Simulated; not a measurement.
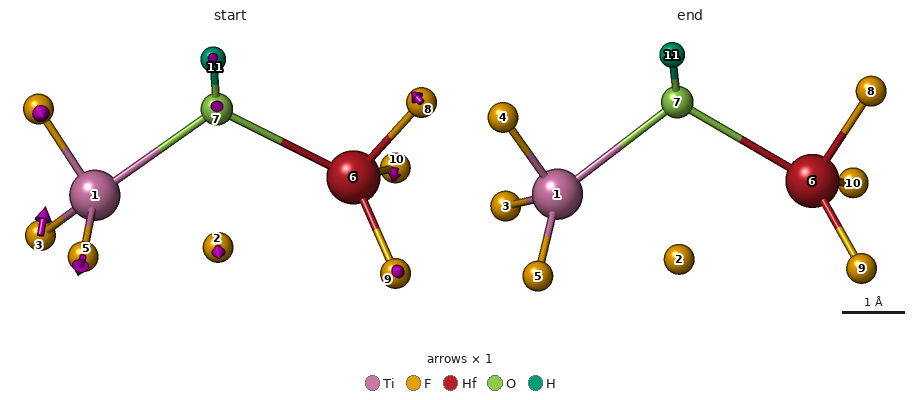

The structure of HfTiHOF$_{7}$ before (left) and after (right) a constrained relaxation, at one scale. The purple arrows give the displacements, at their true length.

Style: ball-and-stick. Shown at a tilt.

The reaction that was planned forms Ti1–O7, F2–Hf6 and breaks Ti1–F2, Hf6–O7 (atoms numbered from 1 in input order).

The calculation used an electronic-structure code, RKS PBE0-D4/def2-SVP. Set-up: held fixed: the distance between atoms 1 (Ti) and 7 (O), the distance between atoms 2 (F) and 6 (Hf), the distance between atoms 1 (Ti) and 2 (F), the distance between atoms 6 (Hf) and 7 (O), counting from 1; force threshold 0.04 eV/Å; at most 150 steps.

Question: What changed between the two?

Answer: F4 moves most after the best rigid fit: 0.53 Å. By element the largest moves are F 0.53 Å, O 0.23 Å, H 0.16 Å, Hf 0.06 Å, Ti 0.05 Å. Some distances before and after: Hf6–F10 1.851 → 1.887 Å, Hf6–F8 1.860 → 1.891 Å, Ti1–F3 1.696 → 1.706 Å. Among the angles between lasting bonds that change: F3–Ti1–O7 140.2° → 121.8°, F5–Ti1–O7 106.7° → 124.9°, O7–Hf6–F8 94.5° → 87.4°. After 9 accepted moves (10 points after the start) the energy has fallen by 0.137 eV. Largest force component left free by the constraints: 1.1 eV/Å at the start, 0.025 eV/Å at the end. The line search rejected the trial step at point 1 of the run, counted from 0. The forces were under the threshold at step 6 (counted from 0), but the run went on from there.

Cost: the PBE0-D4/def2-SVP run behind this (11 atoms in its input) needed 17 s (wall time) on one NVIDIA H100 GPU, with 4 threads of AMD EPYC 7R13. Command: `dft run in.yaml --threads 4 --pin off --events-out ev --progress --plain --max-ram 66560MiB --backend cuda --devices 0, --max-vram 37GiB`. The host and GPU were shared, and the program was a development build.
